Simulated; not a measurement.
# A vibronic line shape

A model of a colour centre with displaced harmonic modes; the modes are chosen for illustration and stand for no material. The left panel shows six vibrations and how strongly an electronic transition excites each, the right one the spectrum that follows, at 77 K and 400 K. The transition without any vibration lies at 4.542 eV (dashed).

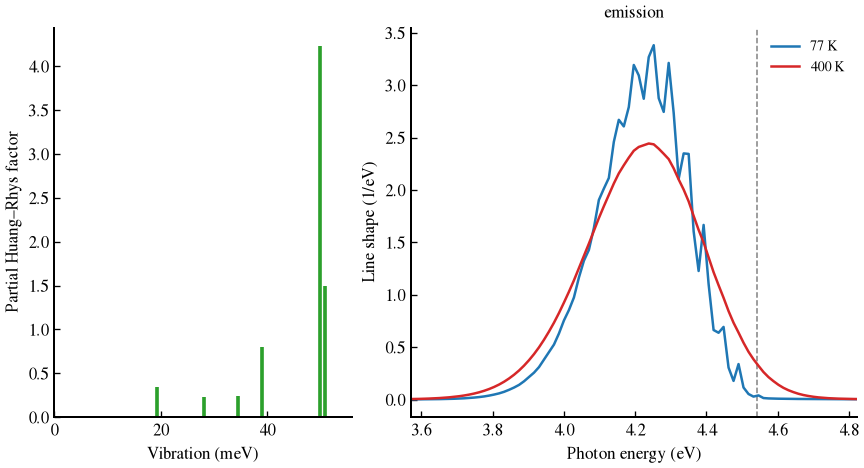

The Huang–Rhys factors add up to 7.34, the mean number of quanta that the transition leaves behind at low temperature. The mode at 50.0 meV carries the largest part of the relaxation energy, which is 0.34 eV in all. At absolute zero the zero-phonon line has a share exp(−7.34) = 0.00065 of the line shape, before the factor of the photon energy that emission and absorption add, so the spectrum is all sideband. From 77 K to 400 K the emission's width at half height goes from 252 to 364 meV.

Values given without a source come from calculations.

Cost of the run (sum-sidebands (post-processing)): 1 s of wall time on 1 thread of Arm Neoverse N1, shared host.
